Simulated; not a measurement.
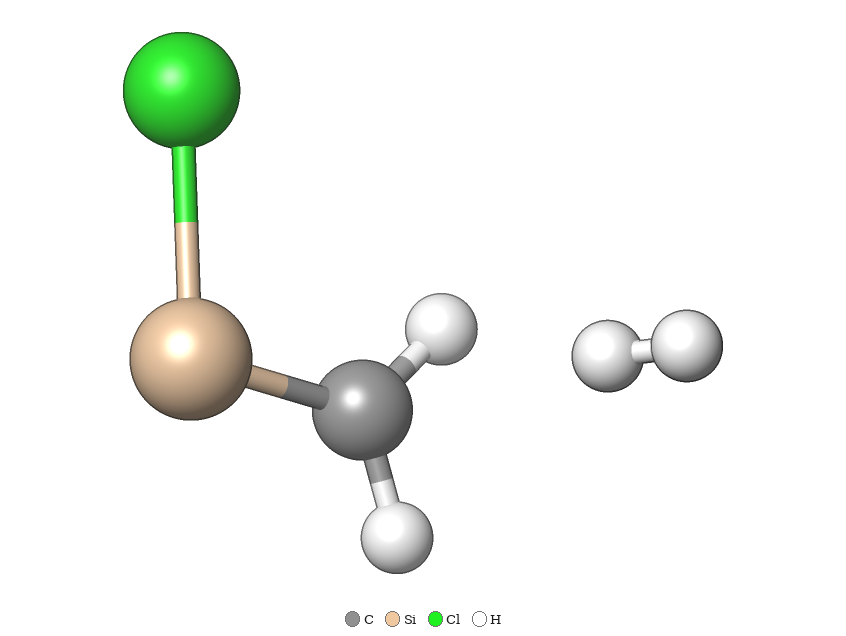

Simulated data, not a measurement (program: the program).

Every bond is drawn as one stick, whatever its order.

State: charge −1, singlet.

> Give the formula.

CH₄ClSi⁻, 7 atoms: 1 carbon, 4 hydrogen, 1 chlorine and 1 silicon. Judged by distances it falls into 2 fragments: CH2ClSi, H2.

> How many sets of symmetry-equivalent atoms are there?

7: 1 C, 1 Si, 1 Cl, 1 H, 1 H, 1 H, 1 H.

> Which point group does it belong to?

C1.

> How many bonds of each kind are drawn?

2 C–H, 1 C–Si, 1 Cl–Si, 1 H–H. Sticks follow a distance rule.

The PBE0-D4/def2-TZVPD run behind this (7 atoms in its input) needed 6.2 min (wall time) on 2 threads of Arm Neoverse V1. The host was shared, and the program was a development build.
